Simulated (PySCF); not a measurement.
# What a change does: single-point calculation on NH3

System: NH3.
Method of the first run: RKS PBE-D4/def2-TZVPP, density fitting (PySCF 2.14.0).

The geometry comes from this level: PBE0-D4/def2-TZVP. Text and figures count atoms from 1; the logs count them from 0 in places.

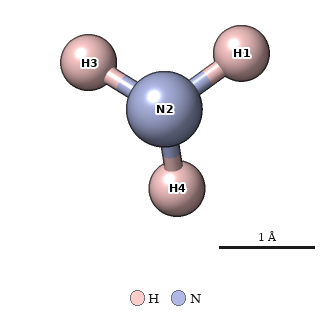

The input geometry (ball-and-stick view, seen at a tilt; atoms are numbered from 1 in the order of the input). Bond lengths as drawn: H–N 1.01 Å.

## The input, the first run
```python
import json, numpy as np
from pyscf import gto, scf, dft, mp, cc
EV, BOHR = 27.211386245988, 0.529177210903
mol = gto.M(atom="""
H 0.365588 0.350492 1.692249
N 0.044306 -0.432731 1.136781
H 0.830997 -1.060088 1.023843
H -0.650125 -0.922588 1.687081
""", basis="def2-tzvpp", charge=0, spin=0, max_memory=8670, verbose=0)
def mean_field(mol, dm=None):
    mf = dft.RKS(mol, xc="pbe").density_fit()
    mf.conv_tol = 1e-9; mf.grids.level = 4
    mf.kernel(dm0=dm)
    if not mf.converged: mf = mf.newton().run(mf.mo_coeff, mf.mo_occ)
    assert mf.converged
    return mf
def d4(mol):
    from pyscf.dispersion.dftd4 import DFTD4Dispersion
    real = gto.M(atom=[(mol.atom_pure_symbol(i), mol.atom_coord(i)) for i in range(4)], unit='B', charge=mol.charge, spin=None, basis='def2-svp', verbose=0)
    r = DFTD4Dispersion(real, xc="pbe", atm=True).get_dispersion(grad=True); return r["energy"], r["gradient"]
def energy_and_gradient(mol, dm=None):
    mf = mean_field(mol, dm); e, g = d4(mol)
    return mf, (mf.e_tot + e) * EV, (mf.nuc_grad_method().kernel()[:4] + g) * EV / BOHR
out = {}
mf = mean_field(mol); e = d4(mol)[0]
out.update(energy=(mf.e_tot + e) * EV, converged=True, dispersion=e * EV)
out['s2'] = mf.spin_square()[0]; out['nelec'] = mol.nelec
print(f"Total energy {out['energy']:.6f} eV, <S^2> {out['s2']:.4f}")
json.dump(out, open("out.json", "w"), default=float)
```

Launched with:
```bash
OMP_NUM_THREADS=4 python run.py
```

Hardware: 4 threads of Arm Neoverse V1, 23 GiB of memory available, shared host.

## Output (the first run)
```
Total energy -1537.747269 eV, <S^2> 0.0000
```

The input of the second run differs as follows (lines with − go, lines with + come):
```diff
-    mf = dft.RKS(mol, xc="pbe").density_fit()
+    mf = dft.RKS(mol, xc="pbe0").density_fit()
-    r = DFTD4Dispersion(real, xc="pbe", atm=True).get_dispersion(grad=True); return r["energy"], r["gradient"]
+    r = DFTD4Dispersion(real, xc="pbe0", atm=True).get_dispersion(grad=True); return r["energy"], r["gradient"]
```

What does this change do to the results?

The total energies belong to different models, so their difference says nothing on which is more stable or more accurate. The functional changes from PBE to PBE0.

## Output (the second run)
```
Total energy -1537.881888 eV, <S^2> 0.0000
```

## The two runs side by side

| quantity | the first run | the second run |
| --- | --- | --- |
| outcome | converged | converged |
| total energy (hartree) | −56.511170 | −56.516117 |
| basis functions | 73 | 73 |
| wall time (shared host) | 1.4 s | 1.3 s |
